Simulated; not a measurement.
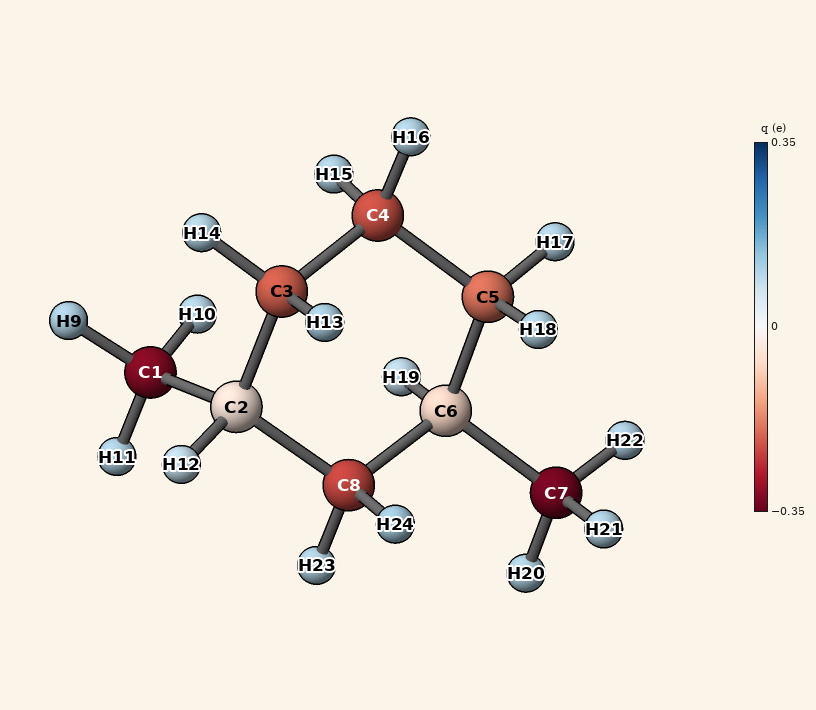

Atoms are coloured by their Mulliken charges. The geometry was computed by an optimisation with PBE0-D4/def2-TZVP. No frequency run is at hand to confirm it as a minimum. Method: RKS ωB97M-V/def2-TZVPP.

Q: Which atom carries the highest charge (most positive or least negative)?

A: H13, H24 (0.11 e).

Q: And the lowest?

A: C7 (−0.33 e).

List the Mulliken charges.

| atom | value (e) |
| --- | --- |
| C1 | −0.32 |
| C2 | −0.04 |
| C3 | −0.21 |
| C4 | −0.22 |
| C5 | −0.19 |
| C6 | −0.06 |
| C7 | −0.33 |
| C8 | −0.23 |
| H9 | 0.10 |
| H10 | 0.10 |
| H11 | 0.10 |
| H12 | 0.08 |
| H13 | 0.11 |
| H14 | 0.10 |
| H15 | 0.10 |
| H16 | 0.10 |
| H17 | 0.10 |
| H18 | 0.10 |
| H19 | 0.09 |
| H20 | 0.10 |
| H21 | 0.10 |
| H22 | 0.10 |
| H23 | 0.10 |
| H24 | 0.11 |

Mulliken values depend strongly on the basis set and can even reverse the polarity of a bond.

Run time: the wB97M-V/def2-TZVPP single point behind this (24 atoms in its input) took 4.9 s (wall time) on one NVIDIA H100 GPU, with 4 threads of AMD EPYC 7R13. The host and GPU were shared, so the time is rough. The program was a development build.
